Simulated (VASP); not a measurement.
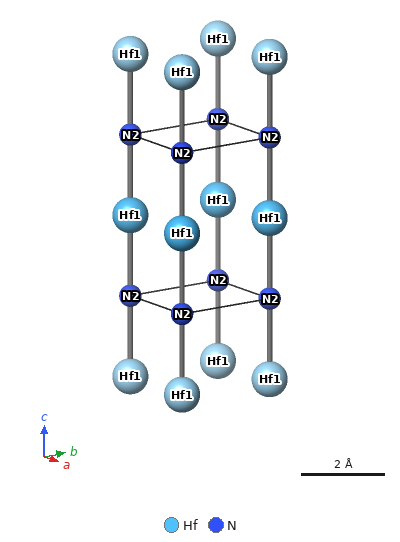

**Figure 1.** The structure (ball-and-stick view of the cell of the calculation, seen slightly off an axis; neighbours outside the cell are drawn fainter; atoms are numbered from 1 in the order of the input). Near neighbours in the crystal (not all of them lie inside the picture): Hf has 2 N at 1.98 Å; N has 2 Hf at 1.98 Å.

## HfN: efg calculation

System: HfN (2 atoms in the cell).
Method: Kohn-Sham DFT of a periodic cell, PBEsol, VASP PAW PBE potentials, recommended, no spin polarisation (VASP 6.6.1).

The structure was built on a prototype by a generator; it need not be a known phase.

## OSZICAR
```
N       E                     dE             d eps       ncg     rms          rms(c)
DAV:   1     0.329933023174E+02    0.32993E+02   -0.76807E+03  1056   0.120E+03
DAV:   2    -0.197684870577E+02   -0.52762E+02   -0.46591E+02  1419   0.219E+02
DAV:   3    -0.232719548409E+02   -0.35035E+01   -0.34602E+01  1305   0.457E+01
DAV:   4    -0.233362763439E+02   -0.64322E-01   -0.64099E-01  1301   0.621E+00
DAV:   5    -0.233379543965E+02   -0.16781E-02   -0.16778E-02  1319   0.873E-01    0.553E+01
DAV:   6    -0.194111944979E+02    0.39268E+01   -0.40863E+01  1341   0.366E+01    0.325E+01
DAV:   7    -0.186667530334E+02    0.74444E+00   -0.16231E+01  1202   0.193E+01    0.354E+01
DAV:   8    -0.187178973626E+02   -0.51144E-01   -0.12208E+01  1400   0.160E+01    0.297E+01
DAV:   9    -0.178938967317E+02    0.82400E+00   -0.33181E+00  1356   0.880E+00    0.204E+00
DAV:  10    -0.178997433776E+02   -0.58466E-02   -0.69862E-02  1175   0.195E+00    0.228E+00
DAV:  11    -0.179032484825E+02   -0.35051E-02   -0.74742E-03  1326   0.585E-01    0.681E-01
DAV:  12    -0.178978008344E+02    0.54476E-02   -0.14542E-02  1306   0.668E-01    0.444E-01
DAV:  13    -0.178976177716E+02    0.18306E-03   -0.48386E-04  1220   0.171E-01    0.373E-01
DAV:  14    -0.178973485839E+02    0.26919E-03   -0.26067E-04  1478   0.883E-02    0.291E-01
DAV:  15    -0.178972633348E+02    0.85249E-04   -0.77093E-05  1546   0.536E-02    0.193E-01
DAV:  16    -0.178972617669E+02    0.15679E-05   -0.24725E-06  1232   0.126E-02    0.178E-01
DAV:  17    -0.178972485326E+02    0.13234E-04   -0.36516E-06  1203   0.159E-02    0.854E-02
DAV:  18    -0.178972274826E+02    0.21050E-04   -0.55114E-05  1485   0.432E-02    0.669E-03
DAV:  19    -0.178972282577E+02   -0.77509E-06   -0.21442E-06  1197   0.115E-02    0.429E-03
DAV:  20    -0.178972280875E+02    0.17021E-06   -0.34112E-07  1488   0.356E-03    0.713E-03
DAV:  21    -0.178972280644E+02    0.23069E-07   -0.34400E-08  1116   0.123E-03    0.588E-03
DAV:  22    -0.178972281337E+02   -0.69272E-07   -0.32181E-08  1092   0.153E-03    0.264E-03
DAV:  23    -0.178972281307E+02    0.29931E-08   -0.18924E-08   881   0.860E-04
   1 F= -.17897228E+02 E0= -.17897024E+02  d E =-.407799E-03
```

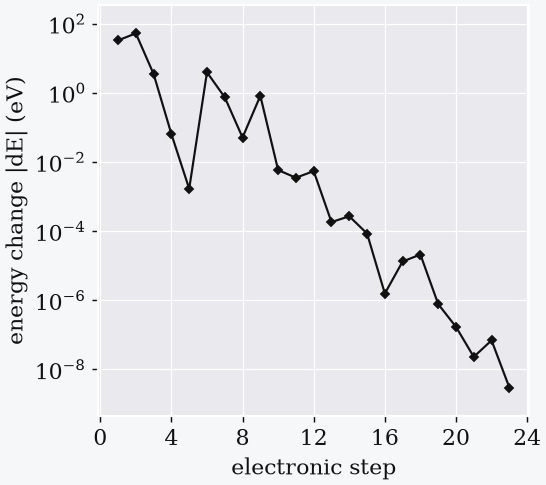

**Figure 2.** Convergence of the self-consistent field: energy change |dE| against the electronic step. It takes 23 electronic steps. The density is held fixed in the first few steps, and dE rises again when its update begins.

## Parts of OUTCAR
```
SYSTEM = HfN
   PREC = Accurate
   ENCUT = 520
   EDIFF = 1E-8
   ISMEAR = 0
   LREAL = .False.
   LASPH = .True.
   NELM = 60
   ISIF = 2
   GGA = PS

 ion  position               nearest neighbor table
   1  0.000  0.000  0.500-   2 1.98   2 1.98
   2  0.000  0.000  0.000-   1 1.98   1 1.98

  LATTYP: Found a hexagonal cell.
 ALAT       =     3.4332100000
 C/A-ratio  =     1.1562997894

  Lattice vectors:

 A1 = (   3.4332100000,   0.0000000000,   0.0000000000)
 A2 = (  -1.7166000000,   2.9732400000,   0.0000000000)
 A3 = (   0.0000000000,   0.0000000000,   3.9698200000)

Analysis of symmetry for initial positions (statically):
=====================================================================
 Subroutine PRICEL returns:
 Original cell was already a primitive cell.

 Routine SETGRP: Setting up the symmetry group for a
 hexagonal supercell.

 Subroutine GETGRP returns: Found 24 space group operations
 (whereof 24 operations were pure point group operations)
 out of a pool of 24 trial point group operations.

The static configuration has the point symmetry D_6h.

Analysis of symmetry for dynamics (positions and initial velocities):
=====================================================================
 Subroutine PRICEL returns:
 Original cell was already a primitive cell.

 Routine SETGRP: Setting up the symmetry group for a
 hexagonal supercell.

 Subroutine GETGRP returns: Found 24 space group operations
 (whereof 24 operations were pure point group operations)
 out of a pool of 24 trial point group operations.

The dynamic configuration has the point symmetry D_6h.

 Subroutine INISYM returns: Found 24 space group operations
 (whereof 24 operations are pure point group operations),
 and found     1 'primitive' translations

----------------------------------------------------------------------------------------

                                     Primitive cell

  volume of cell :      40.5230

  direct lattice vectors                    reciprocal lattice vectors
     3.433210000  0.000000000  0.000000000     0.291272599  0.168166224  0.000000000
    -1.716600000  2.973240000  0.000000000     0.000000000  0.336333428  0.000000000
     0.000000000  0.000000000  3.969820000     0.000000000  0.000000000  0.251900590

  length of vectors
     3.433210000  3.433201372  3.969820000     0.336332582  0.336333428  0.251900590

  position of ions in fractional coordinates (direct lattice)
     0.000000000  0.000000000  0.500000000
     0.000000000  0.000000000  0.000000000

  ion indices of the primitive-cell ions
   primitive index   ion index
                 1           1
                 2           2

----------------------------------------------------------------------------------------

 KPOINTS: regular mesh

Automatic generation of k-mesh.
 Grid dimensions read from file:
 generate k-points for:    9    9    7

 Generating k-lattice:

  Cartesian coordinates                     Fractional coordinates (reciprocal lattice)
     0.032363622  0.018685136  0.000000000     0.111111111 -0.000000000  0.000000000
     0.000000000  0.037370381  0.000000000     0.000000000  0.111111111  0.000000000
     0.000000000  0.000000000  0.035985799     0.000000000  0.000000000  0.142857143

  Length of vectors
     0.037370287  0.037370381  0.035985799

  Shift w.r.t. Gamma in fractional coordinates (k-lattice)
     0.000000000  0.000000000  0.000000000

 Subroutine IBZKPT returns following result:
 ===========================================

 Found     48 irreducible k-points:

 Following reciprocal coordinates:
            Coordinates               Weight
  0.000000  0.000000  0.000000      1.000000
  0.111111 -0.000000  0.000000      6.000000
  0.222222  0.000000  0.000000      6.000000
  0.333333  0.000000  0.000000      6.000000
  0.444444  0.000000  0.000000      6.000000
  0.111111  0.111111  0.000000      6.000000
  0.222222  0.111111  0.000000     12.000000
  0.333333  0.111111  0.000000     12.000000
  0.444444  0.111111  0.000000      6.000000
  0.222222  0.222222  0.000000      6.000000
  0.333333  0.222222  0.000000     12.000000
  0.333333  0.333333  0.000000      2.000000
  0.000000  0.000000  0.142857      2.000000
  0.111111 -0.000000  0.142857     12.000000
  0.222222  0.000000  0.142857     12.000000
  0.333333  0.000000  0.142857     12.000000
  0.444444  0.000000  0.142857     12.000000
  0.111111  0.111111  0.142857     12.000000
  0.222222  0.111111  0.142857     24.000000
  0.333333  0.111111  0.142857     24.000000
  0.444444  0.111111  0.142857     12.000000
  0.222222  0.222222  0.142857     12.000000
  0.333333  0.222222  0.142857     24.000000
  0.333333  0.333333  0.142857      4.000000
 [... further k-points ...]
   k-points           NKPTS =     48   k-points in BZ     NKDIM =     48   number of bands    NBANDS=     11
   number of dos      NEDOS =    301   number of ions     NIONS =      2
   total plane-waves  NPLWV =  23520
   dimension x,y,z NGX =    28 NGY =   28 NGZ =   30
   dimension x,y,z NGXF=    56 NGYF=   56 NGZF=   60
   ions per type =               1   1
   NGX,Y,Z   is equivalent  to a cutoff of  13.56, 13.56, 12.56 a.u.
   NGXF,Y,Z  is equivalent  to a cutoff of  27.12, 27.12, 25.13 a.u.
 SYSTEM =  HfN
   PREC   = accura    normal or accurate (medium, high low for compatibility)
   ISTART =      0    job   : 0-new  1-cont  2-samecut
   ICHARG =      2    charge: 1-file 2-atom 10-const
   ISPIN  =      1    spin polarized calculation?
   LNONCOLLINEAR =      F non collinear calculations
   LSORBIT =      F    spin-orbit coupling
   LASPH  =      T    aspherical Exc in radial PAW
   ENCUT  =  520.0 eV  38.22 Ry    6.18 a.u.   6.38  6.38  7.38*2*pi/ulx,y,z
   NELM   =     60;   NELMIN=  2; NELMDL= -5     # of ELM steps
   EDIFF  = 0.1E-07   stopping-criterion for ELM
   LREAL  =      F    real-space projection
   EDIFFG = 0.1E-06   stopping-criterion for IOM
   NSW    =      0    number of steps for IOM
   IBRION =     -1    ionic relax: 0-MD 1-quasi-New 2-CG
   NFREE  =      0    steps in history (QN), initial steepest desc. (CG)
   ISIF   =      2    stress and relaxation
   ISYM   =      2    0-nonsym 1-usesym 2-fastsym
   POTIM  = 0.5000    time-step for ionic-motion
   TEBEG  =    0.0;   TEEND  =   0.0 temperature during run
   PSTRESS=    0.0 pullay stress
   NELECT =      15.0000    total number of electrons
   NUPDOWN=      -1.0000    fix difference up-down
   EMIN   =  10.00;   EMAX   =-10.00  energy-range for DOS
   EFERMI =   0.00;   METHOD = LEGACY
   ISMEAR =     0;   SIGMA  =   0.02  broadening in eV -4-tet -1-fermi 0-gaus
   EFERMI_NEDOS =   21; number of points for ismear=-14 and -15
   IALGO  =     38    algorithm
   IMIX   =      4    mixing-type and parameters
     AMIX     =   0.40;   BMIX     =  1.00
     AMIX_MAG =   1.60;   BMIX_MAG =  1.00
  volume/ion in A,a.u.               =      20.26       136.73
  Fermi-wavevector in a.u.,A,eV,Ry     =   1.175452  2.221282 18.798996  1.381687
  Thomas-Fermi vector in A             =   2.311832
   LORBIT       =      0    0 simple, 1 ext, 2 COOP (PROOUT), +10 PAW based schemes
   GGA     = PS    functional components
   LHFCALC =     F    Hartree Fock is set to
   AEXX    =    0.0000 exact exchange contribution
   IVDW    =     0    specifies the selected vdW correction
   LEPSILON=     F    determine dielectric tensor
   LRPA    =     F    only Hartree local field effects (RPA)
 non-spin polarized calculation
 Gauss-broadening in eV      SIGMA  =   0.02
  energy-cutoff  :      520.00
  volume of cell :       40.52
 maximum number of plane-waves:      1119
 NGX is ok and might be reduce to    28
   NGX = 13   NGY = 13   NGZ = 15

 number of electron      15.0000002 magnetization

 Free energy of the ion-electron system (eV)
  ---------------------------------------------------
  ext. energy  EPLUGINS =         0.00000000
  ---------------------------------------------------
  free energy    TOTEN  =       -17.89722813 eV

  energy without entropy =      -17.89682033  energy(sigma->0) =      -17.89702423

 E-fermi :   1.5554     XC(G=0):  -9.9024     alpha+bet : -8.7290

 val. band max:        1.5396536066   @ k =   0.2222   0.2222   0.2857
 cond. band min:       1.5599603241   @ k =   0.1111  -0.0000   0.1429
 fundamental gap:      0.0203067176
 Fermi energy:         1.5554162493

 k-point     1 :       0.0000    0.0000    0.0000
  band No.  band energies     occupation
      1     -28.6525      2.00000
      2     -28.6525      2.00000
      3     -28.4831      2.00000
      4     -11.6628      2.00000
      5      -1.8369      2.00000
      6       1.6101      0.00011
      7       2.0127      0.00000
      8       2.0127      0.00000
      9       3.4626      0.00000
     10       3.4627      0.00000
     11       5.8368      0.00000

 k-point     2 :       0.1111   -0.0000    0.0000
  band No.  band energies     occupation
      1     -28.6845      2.00000
      2     -28.6602      2.00000
      3     -28.4791      2.00000
      4     -11.6123      2.00000
      5      -1.6095      2.00000
      6       1.6377      0.00000
      7       1.8514      0.00000
      8       1.9411      0.00000
      9       3.2180      0.00000
     10       3.7587      0.00000
     11       5.3784      0.00000

 k-point     3 :       0.2222    0.0000    0.0000
  band No.  band energies     occupation
      1     -28.7646      2.00000
      2     -28.6796      2.00000
      3     -28.4690      2.00000
      4     -11.4824      2.00000
      5      -1.0935      2.00000
      6       1.4226      2.00000
      7       1.7219      0.00000
      8       1.7945      0.00000
      9       2.9879      0.00000
     10       4.5045      0.00000
     11       4.5598      0.00000

 k-point     4 :       0.3333    0.0000    0.0000
  band No.  band energies     occupation
      1     -28.8541      2.00000
      2     -28.7015      2.00000
      3     -28.4576      2.00000
      4     -11.3303      2.00000
      5      -0.7262      2.00000
      6       0.8691      2.00000
      7       1.6558      0.00000
      8       1.8620      0.00000
      9       3.6665      0.00000
     10       3.7107      0.00000
     11       5.4035      0.00000

 k-point     5 :       0.4444    0.0000    0.0000
  band No.  band energies     occupation
      1     -28.9117      2.00000
      2     -28.7158      2.00000
      3     -28.4500      2.00000
      4     -11.2281      2.00000
      5      -0.6468      2.00000
      6       0.4940      2.00000
      7       1.5735      0.20076
      8       2.0156      0.00000
      9       3.2056      0.00000
     10       5.2612      0.00000
     11       5.2869      0.00000

 [... the levels of 18 k-points are left out ...]

 k-point    24 :       0.3333    0.3333    0.1429
  band No.  band energies     occupation
      1     -28.8389      2.00000
      2     -28.8388      2.00000
      3     -28.4653      2.00000
      4     -10.8740      2.00000
      5      -0.3672      2.00000
      6      -0.3672      2.00000
      7       1.0869      2.00000
      8       2.8033      0.00000
      9       2.8033      0.00000
     10       4.9583      0.00000
     11       4.9583      0.00000

 [... further k-points ...]

------------------------ aborting loop because EDIFF is reached ----------------------------------------

  FORCE on cell =-STRESS in cart. coord.  units (eV):
  Direction    XX          YY          ZZ          XY          YZ          ZX
  --------------------------------------------------------------------------------------
  -------------------------------------------------------------------------------------
  Total       -0.4856364     -0.4856341     -1.2293343     -0.0000008      0.0000000     -0.0000000
  in kB      -19.2008579    -19.2007665    -48.6048301     -0.0000323      0.0000000     -0.0000000
  external PRESSURE =     -29.0021515 kB  Pullay stress =       0.0000000 kB

 VOLUME and BASIS-vectors are now :
 -----------------------------------------------------------------------------
  energy-cutoff  :      520.00
  volume of cell :       40.52
      direct lattice vectors                 reciprocal lattice vectors
     3.433210000  0.000000000  0.000000000     0.291272599  0.168166224  0.000000000
    -1.716600000  2.973240000  0.000000000     0.000000000  0.336333428  0.000000000
     0.000000000  0.000000000  3.969820000     0.000000000  0.000000000  0.251900590

 POSITION                                       TOTAL-FORCE (eV/Angst)
 -----------------------------------------------------------------------------------
      0.00000      0.00000      1.98491         0.000000      0.000000      0.000000
      0.00000      0.00000      0.00000        -0.000000      0.000000      0.000000
 -----------------------------------------------------------------------------------
    total drift:                                0.000000      0.000000      0.000000

  FREE ENERGIE OF THE ION-ELECTRON SYSTEM (eV)
  ---------------------------------------------------
  free  energy   TOTEN  =       -17.8972281307 eV

  energy  without entropy=      -17.8968203322  energy(sigma->0) =      -17.89702423

 Electric field gradients (V/A^2)
---------------------------------------------------------------------
 ion       V_xx      V_yy      V_zz      V_xy      V_xz      V_yz
---------------------------------------------------------------------
   1     451.718   451.852  -903.570    -0.047     0.000    -0.000
   2      21.181    21.184   -42.365    -0.000    -0.000    -0.000
---------------------------------------------------------------------

 Electric field gradients after diagonalization (V/A^2)
 (convention: |V_zz| > |V_xx| > |V_yy|)
----------------------------------------------------------------------
 ion       V_xx      V_yy      V_zz     asymmetry (V_yy - V_xx)/ V_zz
----------------------------------------------------------------------
   1     451.867   451.703  -903.570       0.000
   2      21.184    21.181   -42.365       0.000
----------------------------------------------------------------------

           NMR quadrupolar parameters

 Cq : quadrupolar parameter    Cq=e*Q*V_zz/h
 eta: asymmetry parameters     (V_yy - V_xx)/ V_zz
 Q  : nuclear electric quadrupole moment in mb (millibarn)
----------------------------------------------------------------------
 ion       Cq(MHz)       eta       Q (mb)
----------------------------------------------------------------------
   1      -2.185       0.000       1.000
   2      -0.102       0.000       1.000
----------------------------------------------------------------------
```

## CONTCAR
```
HfN
   1.00000000000000
     3.4332099999999999    0.0000000000000000    0.0000000000000000
    -1.7165999999999999    2.9732400000000001    0.0000000000000000
     0.0000000000000000    0.0000000000000000    3.9698199999999999
  Hf              N
     1     1
Direct
     0.0000000000000000    0.0000000000000000    0.5000000000000000
     0.0000000000000000    0.0000000000000000    0.0000000000000000

  0.00000000E+00  0.00000000E+00  0.00000000E+00
  0.00000000E+00  0.00000000E+00  0.00000000E+00
```

The run was set up as follows.

## INCAR
```
SYSTEM = HfN
PREC = Accurate ; ENCUT = 520
EDIFF = 1E-8 ; ISMEAR = 0
SIGMA = 0.02 ; LREAL = .False.
LASPH = .True. ; NELM = 60
ALGO = Normal ; ISIF = 2
LWAVE = .False. ; LCHARG = .False.
GGA = PS ; LEFG = .True.
```

## KPOINTS
```
regular mesh
0
Gamma
  9 9 7
  0 0 0
```

## POSCAR
```
HfN
1.0
    3.4332100000      0.0000000000      0.0000000000
   -1.7166000000      2.9732400000      0.0000000000
    0.0000000000      0.0000000000      3.9698200000
Hf N
1 1
Direct
    0.0000000000      0.0000000000      0.5000000000
    0.0000000000      0.0000000000      0.0000000000
```

Launch command:
```bash
cat potpaw_PBE.64/Hf_pv/POTCAR potpaw_PBE.64/N/POTCAR > POTCAR
mpirun -np 1 vasp_std > vasp.out
```

## Results in brief

```json
{"quantity": "outcome", "value": "converged"}
{"quantity": "space group (tolerance 0.01 Å)", "value": "P6/mmm (191)"}
{"quantity": "electrons treated", "value": "15"}
{"quantity": "free energy", "value": "−17.8972 eV"}
{"quantity": "Fermi energy of the self-consistent step", "value": "1.555 eV"}
{"quantity": "gap on the k-point mesh", "value": "none (metallic)"}
{"quantity": "pressure", "value": "−2.90 GPa"}
{"quantity": "largest force (length of the vector)", "value": "under 0.001 eV/Å"}
{"quantity": "hardware", "value": "1 thread of AMD EPYC (Zen 5), 192 GiB of memory available, shared host"}
{"quantity": "wall time", "value": "22 s"}
{"quantity": "peak memory", "value": "0.14 GiB"}
```

## Notes

Spin–orbit coupling is left out, which matters for Hf. The cell holds an odd number of electrons but the run has no spin polarisation, so it comes out as a metal.
